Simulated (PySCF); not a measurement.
**Run report: C₅H₁₄O₃Si₂, NMR shielding calculation**

- system: C₅H₁₄O₃Si₂, SMILES CC(=O)O[SiH2]O[SiH2]C(C)C
- method: GIAO PBE0/6-31G* NMR shielding, non-relativistic, gas phase (PySCF 2.14.0)

The geometry comes from this level: GFN2-xTB. Figures and captions count atoms from 1; the log counts them from 0 in places.

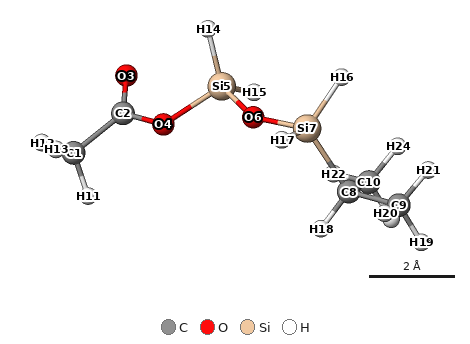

Figure 1. The input geometry (ball-and-stick view, seen at a tilt; atoms are numbered from 1 in the order of the input). Bond lengths as drawn: C–C 1.50 to 1.53 Å, C–H 1.09 to 1.10 Å, C–O 1.20 to 1.33 Å, C–Si 1.91 Å, H–Si 1.45 to 1.46 Å and O–Si 1.61 to 1.65 Å.

**Input**
```
{"job": {"xc": "PBE0", "basis": "6-31G*", "kind": "nmr", "pop": false}, "charge": 0, "multiplicity": 1}
C      4.561222    -1.181288     0.558863
C      3.688919    -0.015021     0.933723
O      3.972460     0.821545     1.748387
O      2.547473     0.002804     0.260825
Si     1.420596     1.197819     0.457184
O      0.306416     0.733632    -0.600881
Si    -1.157558     0.826359    -1.301890
C     -2.320147    -0.447307    -0.485967
C     -3.699156    -0.433942    -1.142861
C     -2.451242    -0.215117     1.019934
H      4.021285    -2.107025     0.743569
H      5.479135    -1.160979     1.138248
H      4.787813    -1.129929    -0.503687
H      1.979811     2.473108     0.040051
H      0.892176     1.151216     1.812218
H     -1.648929     2.192247    -1.106829
H     -0.897941     0.516178    -2.706512
H     -1.896980    -1.448900    -0.627206
H     -4.345651    -1.191944    -0.702540
H     -3.621082    -0.628185    -2.209756
H     -4.174701     0.535229    -1.011165
H     -1.475455    -0.254076     1.498583
H     -3.087805    -0.975819     1.471293
H     -2.892393     0.759159     1.221592
```

The first line tells a small driver script what to run in PySCF; the rest is the geometry in Å.

Run as:
```bash
OMP_NUM_THREADS=1 python <driver script> task.json out
```

**Output**
```
coarse grid: 20616 points
cycle   1  E = -1002.8104056171  dE =  1.339e+00  |g| = 1.184e+00  |ddm| = 4.384e+00
cycle   2  E = -1002.3783061179  dE =  4.321e-01  |g| = 1.912e+00  |ddm| = 2.337e+00
cycle   3  E = -1003.0713937030  dE = -6.931e-01  |g| = 2.761e-01  |ddm| = 1.586e+00
cycle   4  E = -1003.0855155838  dE = -1.412e-02  |g| = 9.318e-02  |ddm| = 2.655e-01
cycle   5  E = -1003.0869100884  dE = -1.395e-03  |g| = 3.343e-02  |ddm| = 8.520e-02
cycle   6  E = -1003.0871588657  dE = -2.488e-04  |g| = 5.327e-03  |ddm| = 3.059e-02
cycle   7  E = -1003.0871637017  dE = -4.836e-06  |g| = 2.145e-03  |ddm| = 5.197e-03
final grid: 188728 points
cycle   8  E = -1002.9842735239  dE = -1.400e-05  |g| = 1.343e-02  |ddm| = 2.297e-02
cycle   9  E = -1002.9842237236  dE =  4.980e-05  |g| = 2.081e-02  |ddm| = 2.632e-02
cycle  10  E = -1002.9843115334  dE = -8.781e-05  |g| = 2.637e-03  |ddm| = 1.609e-02
cycle  11  E = -1002.9843129300  dE = -1.397e-06  |g| = 4.036e-04  |ddm| = 2.095e-03
cycle  12  E = -1002.9843129597  dE = -2.967e-08  |g| = 1.348e-04  |ddm| = 4.077e-04
cycle  13  E = -1002.9843129632  dE = -3.586e-09  |g| = 3.215e-05  |ddm| = 1.262e-04
cycle  14  E = -1002.9843129635  dE = -2.040e-10  |g| = 1.186e-05  |ddm| = 3.504e-05
```

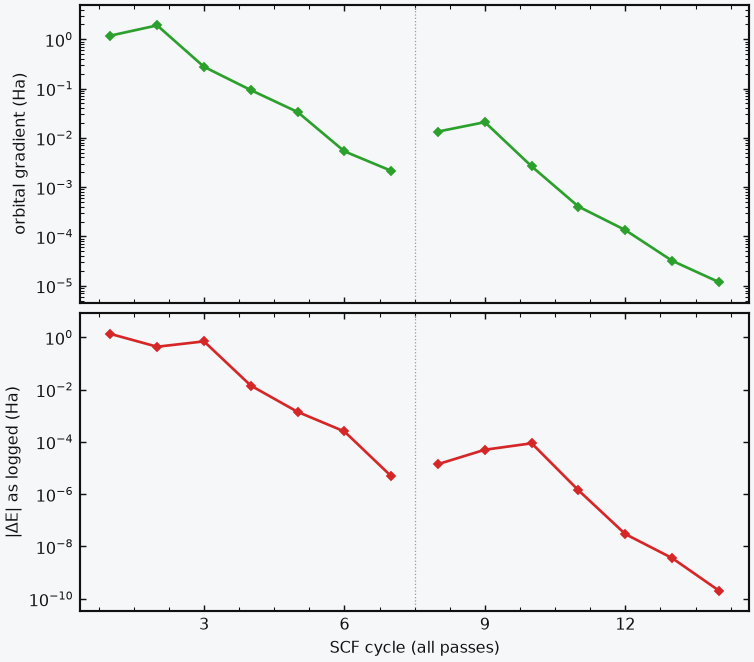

Figure 2. Convergence of the self-consistent field: orbital gradient and size of the energy change against the SCF cycle. The dotted line marks the change from a coarse to the final integration grid. The first 7 cycles use a coarse grid, the final grid takes over at cycle 8, and the field converges after 14 cycles in all.

```
converged SCF energy = -1002.9843129635

GIAO shielding tensors (ppm)
atom      isotropic    diamagn.    paramagn.     s11        s22        s33       span
  0 C      174.227     251.046     -76.818    153.449    167.368    201.866     48.417
  1 C       36.146     240.636    -204.491    -54.806     68.827     94.416    149.222
  2 O      -85.535     400.298    -485.832   -323.166   -190.622    257.184    580.350
  3 O      141.660     403.521    -261.861     22.126    164.764    238.091    215.965
  4 Si     428.555     885.658    -457.103    417.355    421.808    446.502     29.148
  5 O      295.567     398.182    -102.615    257.340    295.606    333.756     76.416
  6 Si     411.828     883.889    -472.061    371.226    415.290    448.969     77.743
  7 C      178.079     246.837     -68.757    172.027    176.193    186.019     13.991
  8 C      180.691     245.804     -65.113    169.083    174.987    198.003     28.920
  9 C      177.304     251.091     -73.787    168.541    169.974    193.397     24.856
 10 H       30.360      30.012       0.348     26.770     30.248     34.063      7.292
 11 H       30.757      25.683       5.074     26.904     29.168     36.200      9.297
 12 H       30.337      28.329       2.008     26.843     29.974     34.193      7.349
 13 H       26.738      31.685      -4.946     22.628     25.628     31.959      9.331
 14 H       26.698      34.060      -7.362     22.490     26.744     30.860      8.369
 15 H       27.139      31.709      -4.571     23.191     26.518     31.706      8.515
 16 H       27.015      31.482      -4.468     22.636     26.397     32.011      9.376
 17 H       30.921      33.501      -2.580     27.038     29.422     36.303      9.265
 18 H       31.244      29.190       2.054     27.110     28.968     37.655     10.544
 19 H       31.297      28.561       2.737     26.261     29.440     38.191     11.930
 20 H       31.669      29.049       2.619     27.713     29.937     37.356      9.643
 21 H       30.870      34.132      -3.262     25.367     30.480     36.764     11.397
 22 H       31.113      32.533      -1.419     26.940     29.008     37.392     10.452
 23 H       31.442      32.938      -1.496     28.543     28.972     36.811      8.269
```

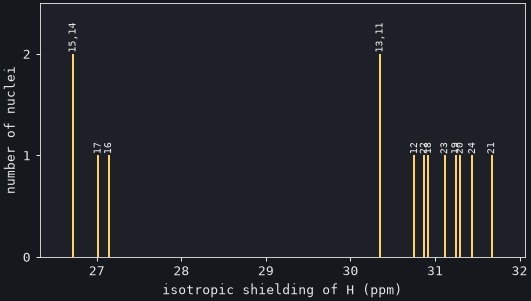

Figure 3. Isotropic shieldings of the hydrogen nuclei in this fixed geometry, labelled by atom number; shielding grows to the right, so chemical shift grows to the left. The least shielded is H15 (26.7 ppm), the most shielded H21 (31.7 ppm).

**Key numbers**

| quantity | value |
| --- | --- |
| outcome | converged |
| total energy | −1002.984313 hartree |
| HOMO | −7.77 eV |
| LUMO | 0.49 eV |
| dipole moment | 2.28 D |
| isotropic shielding, C | 36.1 to 180.7 ppm |
| isotropic shielding, O | −85.5 to 295.6 ppm |
| isotropic shielding, Si | 411.8 to 428.6 ppm |
| isotropic shielding, H | 26.7 to 31.7 ppm |
| hardware | 1 CPU thread, shared host |
| wall time | 47 s |
| peak memory | 0.89 GiB |

Hardware: one thread of Intel Xeon Platinum 8375C. The machine was shared with other jobs.
